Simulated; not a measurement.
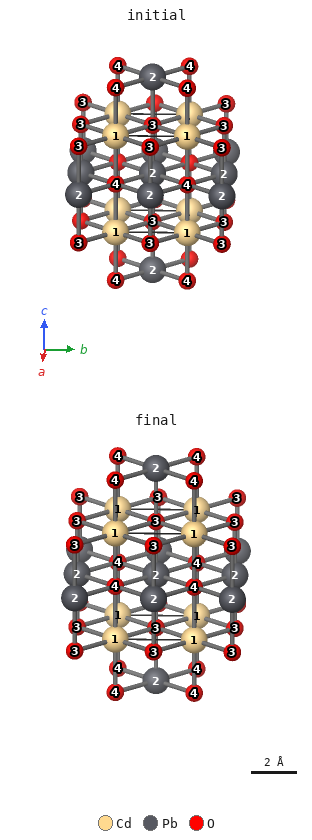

The structure of crystalline CdPbO₂ (a generated structure, set up in P4/mmm) (coarse preliminary run) before (top) and after (bottom) a relaxation, at one scale.

The picture is a ball-and-stick view of the cell of the calculation, seen from a free direction.

These are results of an electronic-structure code, DFT PBEsol, scalar-relativistic, plane waves, PAW, not measurements.

The input:
```yaml
crystal:
  lattice:
    - [3.1892289391, 0.0, 0.0]
    - [0.0, 3.1892289391, 0.0]
    - [0.0, 0.0, 4.4980189389]
  atoms:
    - { symbol: Cd, position: [0.0, 0.0, 0.0] }
    - { symbol: Pb, position: [0.5, 0.5, 0.5] }
    - { symbol: O, position: [0.5, 0.5, 0.0] }
    - { symbol: O, position: [0.0, 0.0, 0.5] }
basis:
  ecutwfc: 420
kpoints:
  mp_grid: { grid: [6, 6, 4] }
hamiltonian:
  xc: pbesol
scf:
  occupations: { method: gaussian, width: 0.1 }
output:
  forces: true
  stress: true
  eigenvalues: true
relax:
  adjacent_minimum: "off"
  f_tol: 0.05
  max_steps: 80
  cell: { stress_tol: 0.5 }
```

Question: What changed between the two?

Answer: After 6 accepted moves (8 points after the start) the energy has fallen by 581 meV per atom. All forces vanish by symmetry, so only the cell relaxes. Pressure: 63.78 GPa at the start and 0.03 GPa at the end. The SCF was repeated twice at an unchanged geometry on a basis and grid sized afresh for the cell, which shifted the energy by 39.2 meV per atom at most. The atoms keep their places relative to the cell (all moves are under 0.005 Å). The volume changes by +33.3 %, with a = b 3.189 → 3.508 Å (+10.0 %), c 4.498 → 4.954 Å (+10.1 %). Near-neighbour distances that change, for instance: Cd1–O4 2.249 → 2.477 Å, Pb2–O3 2.249 → 2.477 Å, Cd1–O3 2.255 → 2.481 Å, Pb2–O4 2.255 → 2.481 Å. The space group stays P4/mmm (No. 123).

Time and hardware: the PBEsol cell relaxation behind this (4 atoms in its input) took 14 s of wall time on one thread (processor not recorded). The program was a development build.
